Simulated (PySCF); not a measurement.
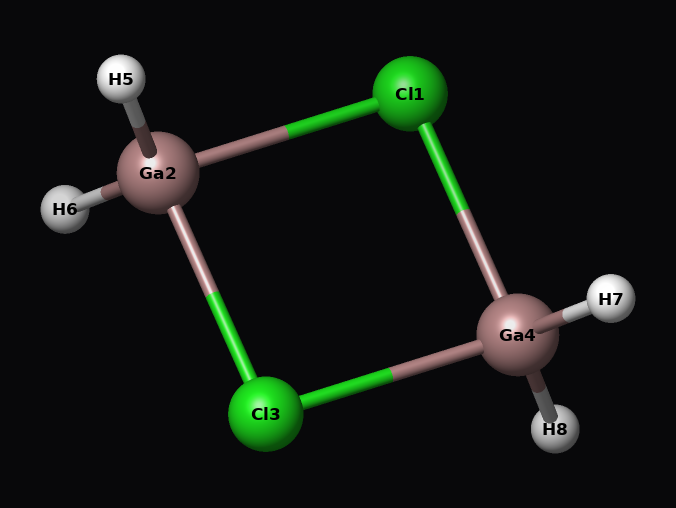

The geometry was computed by an optimisation with PBE0-D3(BJ)/def2-SVP. No frequency run is at hand to confirm it as a minimum. Method: delta-SCF UKS PBE, pcX-2 on the ionised atom, pcseg-1 elsewhere, spin-free X2C (PySCF 2.14.0).

Give the core-electron binding energies (to vacuum; p and d levels without spin–orbit splitting) of Cl1 1s, Cl1 2p.

```json
{"atom": "Cl1", "level": "1s", "binding energy (eV)": "2824.0"}
{"atom": "Cl1", "level": "2p", "binding energy (eV)": "205.5"}
```

The PySCF run behind this (8 atoms in its input) needed 4.8 s of wall time on one thread of Arm Neoverse V2, with a peak memory of 0.5 GiB. The host was shared, so the time is rough.
